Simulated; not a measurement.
Density-of-states calculation of GdRh3B (part 1 of 2)

GdRh3B (disordered cell, 15 atoms in the cell), computed with DFT PBEsol, scalar-relativistic, plane waves, PAW, spin-polarised.

It belongs to a series of runs on one base structure; here: the glass on a finer mesh. Figures and captions count atoms from 1; the log counts them from 0 in places.

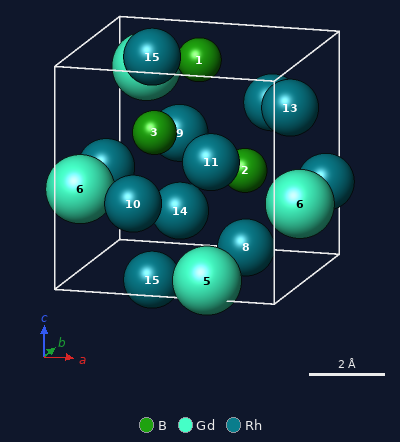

Figure 1. The input geometry (spheres-only view of the cell of the calculation, seen slightly off an axis; atoms are numbered from 1 in the order of the input). An atom can appear more than once, as a periodic image.

Input file
```yaml
crystal:
  lattice:
    - [6.1297545998, 0.0, 0.0]
    - [0.0, 6.1297545998, 0.0]
    - [0.0, 0.0, 6.1297545998]
  atoms:
    - { symbol: B, position: [0.4549619325, 0.6883954452, 0.905883556] }
    - { symbol: B, position: [0.6397359277, 0.7663480869, 0.404330133] }
    - { symbol: B, position: [0.3729256837, 0.2755189, 0.6667068848] }
    - { symbol: Gd, position: [0.1356178979, 0.9544996876, 0.7970549735], spin: 7.55 }
    - { symbol: Gd, position: [0.6714741204, 0.0751982428, 0.067260214], spin: 7.59 }
    - { symbol: Gd, position: [-0.0077103211, 0.4194932651, 0.3553268556], spin: 7.48 }
    - { symbol: Rh, position: [0.9743942692, 0.8796905287, 0.3501139695] }
    - { symbol: Rh, position: [0.7030566994, 0.5668175648, 0.1077289085] }
    - { symbol: Rh, position: [0.3936644721, 0.5910148714, 0.5956835113], spin: -0.11 }
    - { symbol: Rh, position: [0.3163716786, 0.1380222347, 0.3747589185], spin: -0.16 }
    - { symbol: Rh, position: [0.6752403157, 0.1230105699, 0.5881232203], spin: -0.12 }
    - { symbol: Rh, position: [0.7713893149, 0.7405055567, 0.7241524417], spin: -0.15 }
    - { symbol: Rh, position: [0.9578687857, 0.3860400125, 0.7921436921], spin: -0.14 }
    - { symbol: Rh, position: [0.344288858, 0.7664384368, 0.2042043633] }
    - { symbol: Rh, position: [0.3319681075, 0.3772810266, 0.9810710837] }
basis:
  ecutwfc: 420
kpoints:
  mp_grid: { grid: [2, 2, 2] }
hamiltonian:
  xc: pbesol
scf:
  occupations: { method: gaussian, width: 0.05 }
  lower_state_search: "off"
  n_extra_bands: 105
output:
  forces: true
  stress: true
  eigenvalues: true
  populations: true
  hubbard: { sites: [{ species: Gd, l: f }] }
  dos: { projected: true, de: 0.05 }
  bader: true
magnetization:
  spin_polarized: true
checkpoint:
  read: start.run
  write: ck
  compress: false
  write_wavefunctions: false
  write_every: 100000
```

Machine: 8 threads of INTEL XEON PLATINUM @ 2.30GHz (Emerald Rapids), 24 GiB of memory available, shared host.

Launch command:
```bash
dft run input.yaml --threads 8 --pin off --max-ram 14336MiB --backend cpu --events-out ev --progress --plain --runs-dir out
```

Log
```
Warning: checkpoint.read: spin seed differs: saved 89d1c1350c5f…, current e65add89f575…; the loaded state replaces the seed-built initial guess (but the starting_ns of a DFT+U solve that opens without the state's occupation matrices), so the run may converge into the producing seed's basin, or, where the symmetry group that follows from this deck's starting moments and starting_ns does not hold the saved magnetisation, lose that magnetisation at its first build. Where atoms have moved since the state was saved, this difference can also decide whether moments are moved with them. A self-consistent run of this deck without the state starts from its starting moments and, under a DFT+U term, its starting_ns
Gd: projections on atomic orbitals take those of the free atom [Kr 4d10] 4f7 5s2 5p6 5d1 6s2, of charge +0.00 (hamiltonian.pseudopotentials.projection_atoms); the dataset's partial waves leave at most 2.5e-4 of an orbital's norm unspanned inside its sphere
scf.n_extra_bands = 105 over 108 filled bands (N_el = 216.0): the run solves 213 bands
Engine: dft, x86_64-unknown-linux-gnu
Pseudopotentials: kind: paw
Pseudopotential: B, paw, valence charge 3, recommended cutoff 420 eV (normal), B.paw
Pseudopotential: Gd, paw, valence charge 18, recommended cutoff 420 eV (normal), Gd.paw
Pseudopotential: Rh, paw, valence charge 17, recommended cutoff 420 eV (normal), Rh.paw
Functional definition: PBEsol
  exchange = pbesol_x
  correlation = pbesol_c
Crystal: 15 atoms, lattice volume = 230.319 Å³
Basis set: ecut = 420 eV, 4457 PW (Γ), exchange–correlation on 90×90×90 points (8 copies of the dense FFT grid, shifted against one another)
Bands: 213, of which v1, the nominal top of the filled ones, is band 108 counted from 1 (107 counted from 0)
Symmetry: 1 space group operations
Space group: P1 (ITA 1), of the structure as read, at distance tolerance 6.1e-5 Å
Magnetic group: BNS 1.1 (UNI 1), of the structure as read, at distance tolerance 6.1e-5 Å
k-points: 8
Non-local potential: B, projectors of the file, l = 0: 2, l = 1: 2, l = 2: 1
Non-local potential: Gd, projectors of the file, l = 0: 3, l = 1: 2, l = 2: 2, l = 3: 3
Non-local potential: Rh, projectors of the file, l = 0: 3, l = 1: 2, l = 2: 2, l = 3: 1
PAW form: soft (Blöchl's): semilocal exchange-correlation on the pseudo side does not see the compensation charge
PAW frozen core: B, regenerated for the run's functional, and the local potential with it (the file was generated under x = pbe(κ = 0.804, μ = 0.2195149727645171), c = pbe(β = 0.06672455060314922))
PAW frozen core: Gd, regenerated for the run's functional, and the local potential with it (the file was generated under x = pbe(κ = 0.804, μ = 0.2195149727645171), c = pbe(β = 0.06672455060314922))
PAW frozen core: Rh, regenerated for the run's functional, and the local potential with it (the file was generated under x = pbe(κ = 0.804, μ = 0.2195149727645171), c = pbe(β = 0.06672455060314922))
PAW one-centre angular grid: B, 110 points (default); XC on 64 Gauss nodes
PAW one-centre angular grid: Gd, 590 points (default); XC on 64 Gauss nodes
PAW one-centre angular grid: Rh, 590 points (default); XC on 64 Gauss nodes
Initial density: read from a saved state, or passed on in memory by an earlier SCF of this step, an earlier step, the calling program or the single point that the run made first
Stability of the state it starts from, as read at its close in the collinear treatment: not read negative (Ritz values of 1 − χ₀K, real part plus size of imaginary part, from 1.0 to 1.1, by its mixing steps under no symmetry); its run was given moments
Starting moments: Σ|m| = 23.3 μB on 8 of 15 sites; this step starts from the density that it was given
Initial wavefunctions: pseudopotential atomic-orbital guess
Functional: x = pbesol(κ = 0.804, μ = 0.12345679012345678), c = pbesol(β = 0.046)
iter 1 solved again at ethr=5.94e-4 eV; its pass at ethr=3.10e-3 eV (dr2=1.28e0 eV) is discarded
SCF iter   1: F=—  HF=-85194.656903 eV  |F-HF|=—  |Δ(HF+E_count)|=         —  Δρ=1.62e-2 (↑1.62e-2 ↓1.34e-2)  dr2=1.28e0  dr2_m=7.73e-2  M=20.770 μB ∫|m|=21.651 μB  β_m=0.30  ethr=5.94e-4  ⟨swp⟩=7.2  Hψ=19383  notcnv=0  defer=2
preconditioner: auto → Kerker (q_TF=auto, 2.699 Å⁻¹)  [metal: Δε(μ)=0.003 eV  Ē_g=17.310 eV  σ=0.050 eV  W_gap=0.03  n_scr=80 (ndim 8)  ℏωp=28.7 eV  f_vac=0.000  D(μ)=11.28/eV (n_scr^D=92)]
spin=Collinear: Kerker preconditioning applied to the charge; magnetization (m = ρ↑ − ρ↓) channel mixes plain (no charge-response kernel on spin).
SCF iter   2: F=—  HF=-85194.559800 eV  |F-HF|=—  |Δ(HF+E_count)|=   9.71e-2  Δρ=1.06e-2 (↑1.06e-2 ↓9.20e-3)  dr2=3.45e-1  dr2_m=4.68e-2  M=20.837 μB ∫|m|=21.617 μB  β_m=0.44  ethr=5.92e-4  ⟨swp⟩=1.5  Hψ=4003  notcnv=0  defer=16
SCF iter   3: F=—  HF=-85194.519353 eV  |F-HF|=—  |Δ(HF+E_count)|=   4.04e-2  Δρ=5.75e-3 (↑5.75e-3 ↓4.96e-3)  dr2=1.86e-1  dr2_m=2.01e-2  M=20.958 μB ∫|m|=21.538 μB  β_m=0.56  ethr=1.60e-4  ⟨swp⟩=2.1  Hψ=3731  notcnv=0  defer=512
SCF iter   4: F=—  HF=-85194.501021 eV  |F-HF|=—  |Δ(HF+E_count)|=   1.83e-2  Δρ=1.69e-3 (↑1.69e-3 ↓1.57e-3)  dr2=2.08e-2  dr2_m=1.88e-3  M=21.088 μB ∫|m|=21.456 μB  β_m=0.61  ethr=8.63e-5  ⟨swp⟩=2.2  Hψ=3866  notcnv=0  defer=524
SCF iter   5: F=—  HF=-85194.500350 eV  |F-HF|=—  |Δ(HF+E_count)|=   6.72e-4  Δρ=1.08e-3 (↑1.08e-3 ↓1.07e-3)  dr2=1.31e-2  dr2_m=6.76e-4  M=21.121 μB ∫|m|=21.446 μB  β_m=0.66  ethr=9.61e-6  ⟨swp⟩=1.9  Hψ=3454  notcnv=0  defer=526
SCF iter   6: F=—  HF=-85194.499837 eV  |F-HF|=—  |Δ(HF+E_count)|=   5.13e-4  Δρ=6.60e-4 (↑5.53e-4 ↓6.60e-4)  dr2=4.25e-3  dr2_m=2.07e-4  M=21.140 μB ∫|m|=21.438 μB  β_m=0.58  ethr=6.09e-6  ⟨swp⟩=1.8  Hψ=2703  notcnv=0  defer=526
SCF iter   7: F=—  HF=-85194.499448 eV  |F-HF|=—  |Δ(HF+E_count)|=   3.89e-4  Δρ=2.55e-4 (↑2.31e-4 ↓2.55e-4)  dr2=6.24e-4  dr2_m=4.92e-5  M=21.155 μB ∫|m|=21.436 μB  β_m=0.62  ethr=1.97e-6  ⟨swp⟩=1.9  Hψ=2750  notcnv=0  defer=526
SCF iter   8: F=—  HF=-85194.499414 eV  |F-HF|=—  |Δ(HF+E_count)|=   3.44e-5  Δρ=1.33e-4 (↑1.33e-4 ↓1.08e-4)  dr2=1.13e-4  dr2_m=1.14e-5  M=21.161 μB ∫|m|=21.434 μB  β_m=0.68  ethr=2.89e-7  ⟨swp⟩=2.0  Hψ=3261  notcnv=0  defer=526
SCF iter   9: F=—  HF=-85194.499417 eV  |F-HF|=—  |Δ(HF+E_count)|=   2.92e-6  Δρ=4.60e-5 (↑3.25e-5 ↓4.60e-5)  dr2=1.17e-5  dr2_m=1.46e-6  M=21.165 μB ∫|m|=21.434 μB  β_m=0.82  ethr=5.24e-8  ⟨swp⟩=1.9  Hψ=3172  notcnv=0  defer=526
SCF iter  10: F=—  HF=-85194.499084 eV  |F-HF|=—  |Δ(HF+E_count)|=   3.33e-4  Δρ=3.11e-5 (↑3.11e-5 ↓3.00e-5)  dr2=1.17e-5  dr2_m=2.31e-7  M=21.166 μB ∫|m|=21.433 μB  β_m=0.78  ethr=5.42e-9  ⟨swp⟩=2.0  Hψ=3766  notcnv=0  defer=635
SCF iter  11: F=—  HF=-85194.499083 eV  |F-HF|=—  |Δ(HF+E_count)|=   8.18e-7  Δρ=1.65e-5 (↑1.60e-5 ↓1.65e-5)  dr2=3.25e-6  dr2_m=6.64e-8  M=21.166 μB ∫|m|=21.433 μB  β_m=0.75  ethr=5.42e-9  ⟨swp⟩=2.0  Hψ=2912  notcnv=0  defer=635
SCF iter  12: F=—  HF=-85194.499083 eV  |F-HF|=—  |Δ(HF+E_count)|=   1.80e-7  Δρ=1.16e-5 (↑9.05e-6 ↓1.16e-5)  dr2=1.85e-6  dr2_m=1.58e-8  M=21.166 μB ∫|m|=21.433 μB  β_m=0.62  ethr=1.50e-9  ⟨swp⟩=2.0  Hψ=2559  notcnv=0  defer=635
SCF iter  13: F=-85194.499083 eV  HF=-85194.499083 eV  |F-HF|=2.91e-8  |Δ(HF+E_count)|=   1.48e-7  Δρ=2.81e-6 (↑2.81e-6 ↓2.81e-6)  dr2=6.65e-8  dr2_m=5.49e-9  M=21.166 μB ∫|m|=21.433 μB  ethr=4.63e-11  ⟨swp⟩=9.8  Hψ=19673  notcnv=0
SCF 1 converged in 13 iterations: F = -85194.499083 eV  dr2 = 6.65e-8
  greatest PAW one-centre occupation: 1.000 electrons in one spin orbital (limit 2), on the Rh atom at site 13 (counted from 0), in its partial waves of l = 0
```

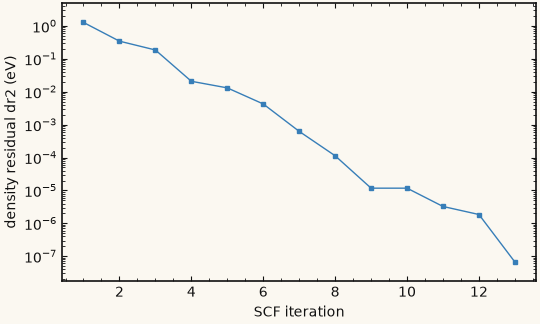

Figure 2. Convergence of the self-consistent field: density residual dr2 against the SCF iteration. The residual falls almost steadily, with no more than small rises.

```
SCF converged after 13 iterations
Magnetization: 21.1660 μB (118.5830 up, 97.4170 down)
Absolute magnetization: 21.4304 μB (∫|ρ↑−ρ↓|, with the PAW one-centre terms)
Spin contamination: 0.1421 ħ² per cell (⟨S²⟩ above its minimum at these occupations)
Per-site moments (μB) at R_I (Å): [(0.004161902840450857, 0.8283937142977725), (0.0014534783921442875, 0.8769522655131101), (-0.0006133416839019823, 0.8193826510356382), (6.859080097331776, 1.061856393092645), (6.918294466288312, 1.1586879277427913), (6.821750149345994, 1.0322600647100248), (-0.018411168406435963, 0.9038618654948332), (-0.01518156144385763, 0.8651607104176028), (-0.00168492214461255, 0.8193826510356382), (-0.009972380808307571, 0.8284043705308285), (0.011181980749437655, 0.8789241735259029), (-0.006065357793824071, 0.8769522655131101), (-0.004601924066581279, 1.0272257368629456), (4.753878424323285e-5, 0.8283937142977725), (-0.01647398406609206, 0.8418803456505521)]
Free energy (F): -85194.499083 eV
Harris-Foulkes:  -85194.499083 eV  (|F-HF|=2.91e-8)
Internal energy: -85194.489672 eV  (E = F + TS)
E sigma→0 (E₀):  -85194.494378 eV
Entropy (-TS):   -0.009411 eV (-0.627 meV/atom)
Fermi energy:    17.779428 eV
--- Per-component energies (eV) ---
  E_band       = -1072.638073
  E_kinetic    = 6542.987390
  E_local      = -22764.395161  (includes V_loc(G=0)·N_el)
  E_nonlocal   = 4140.480057
  E_hartree    = 8589.609581
  E_xc         = -2782.206605
  E_vxc        = -3381.102191  (∫ρ·V_xc dr)
  E_paw        = -50993.613346  (= ΣΔE_a)
  E_vpaw       = -2789.833873  (= ΣTr[D̂ρ^β])
  E_aug_tail   = 0.007552  (compensation charges beyond the density's cutoff)
  E_ewald      = -27931.872584
  E_core_change = 4.513443  (= ΣΔE_core)
  E_smearing   = -0.009411  (= −TS)
  E_closure    = -0.000000  (closes the sum)
  Σ components = -85194.499083   (vs F -85194.499083, Δ=0.00e0)
--- Forces (eV/Å), atoms counted from 1 ---
  atom   1  B      0.53908637    -0.23213171    -0.05369128
  atom   2  B     -0.06929684     0.07923887    -0.26393438
  atom   3  B      0.35296748     0.06263473     0.21722141
  atom   4  Gd     0.16834277    -0.42493454     0.24041905
  atom   5  Gd    -0.36091751    -0.02929703    -0.40214682
  atom   6  Gd     0.42657980     0.05868051     0.32977679
  atom   7  Rh    -0.34869074     0.14086803     0.00472243
  atom   8  Rh    -0.01412406     0.16821541    -0.05209157
  atom   9  Rh    -0.15337330    -0.02886024    -0.95984063
  atom  10  Rh    -0.06573872     0.43629281    -1.00215148
  atom  11  Rh    -0.22052029     0.57450035     0.45276941
  atom  12  Rh    -0.13065238    -0.14693951    -0.00366884
  atom  13  Rh     0.28485355    -0.29628469     0.67867239
  atom  14  Rh    -0.28570679    -0.03685818     0.33497877
  atom  15  Rh    -0.12280432    -0.32514773     0.47904498
  max |Σ_I F_I| component: 8.02e-5 eV/Å
--- Stress (GPa, compression-positive) ---
        5.881429      -2.080891       3.337345
       -2.080891       4.733017      -1.040507
        3.337346      -1.040507       0.830218
  P = ⅓ Tr σ = 3.8149 GPa (38.149 kbar)
--- Band table (eV; the first three rows and the last of 16) ---
  k-point 0 ↑: bands = ["-60.6712", "-60.6297", "-60.5030", "-60.4904", "-60.4749", "-60.4359", "-60.2365", "-60.2109", "-60.1850", "-28.9570", "-28.8521", "-28.7475", "-28.6999", "-28.6746", "-28.6378", "-28.6215", "-28.5848", "-28.5032", "-28.4941", "-28.4855", "-28.4672", "-28.4144", "-28.3919", "-28.3539", "-28.3232", "-28.2728", "-28.2266", "-28.2135", "-28.2105", "-28.1640", "-28.1316", "-28.0953", "-28.0522", "-28.0295", "-28.0048", "-27.9849", "-26.5260", "-26.4507", "-26.2482", "-4.3015",
      "-4.1495", "-4.1188", "-4.0483", "-3.9912", "-3.9669", "-3.8844", "-3.8078", "-3.7432", "8.6115", "9.7666", "10.0882", "12.1863", "12.4129", "12.6488", "12.7541", "12.7836", "12.8969", "13.1590", "13.2884", "13.3449", "13.4245", "13.5341", "13.7065", "13.7422", "13.7821", "13.7920", "13.8189", "13.8685", "13.9206", "13.9307", "13.9391", "13.9590", "13.9674", "13.9775", "14.0097", "14.0204", "14.0384", "14.0623", "14.0911", "14.1319",
      "14.1641", "14.1837", "14.2054", "14.2255", "14.2522", "14.2788", "14.3267", "14.3880", "14.4483", "14.5047", "14.5237", "14.5989", "14.7017", "14.7809", "14.9303", "14.9815", "15.1166", "15.2997", "15.4563", "15.5024", "15.6132", "15.6383", "15.9233", "16.0178", "16.0880", "16.1335", "16.2329", "16.4279", "16.5012", "16.6074", "16.6355", "16.6995", "16.8272", "16.9030", "17.1538", "17.1850", "17.3089", "17.4368", "17.8682", "18.2441",
      "18.2911", "18.8121", "18.9866", "19.1735", "19.5794", "19.6228", "20.0394", "20.1863", "20.2681", "20.3382", "21.0242", "21.0966", "21.2624", "21.4453", "21.9157", "22.0331", "22.2752", "22.5036", "22.8044", "22.9917", "23.2180", "23.3372", "23.8905", "24.5146", "24.6971", "25.0771", "25.5070", "25.7752", "25.9164", "26.3326", "26.4308", "27.1351", "27.3524", "27.7683", "28.0624", "28.3000", "28.3217", "29.2008", "29.4634", "29.5167",
      "29.8728", "30.1656", "30.4661", "30.5647", "31.0816", "31.2826", "31.7314", "32.1183", "32.1899", "32.4152", "32.7824", "32.9551", "33.0150", "33.3370", "33.7780", "33.9737", "34.0764", "34.3929", "34.4449", "34.6961", "35.0372", "35.1569", "35.3873", "35.5722", "35.7724", "36.0041", "36.2929", "36.4075", "36.6538", "36.8739", "37.3267", "37.6147", "37.7434", "37.7958", "38.0825", "38.1504", "38.3722", "38.6280", "38.7435", "39.0948",
      "39.3084", "39.6880", "40.0115", "40.3198", "40.3806", "40.5703", "40.7497", "40.9381", "41.1567", "41.4807", "41.5845", "41.8304", "42.0626"]
```

The PBEsol single point behind this (15 atoms in its input) took 24 s (wall time) on 8 threads of Intel Xeon Platinum 8581C (Emerald Rapids). The machine was shared with other jobs. The program was a development build.
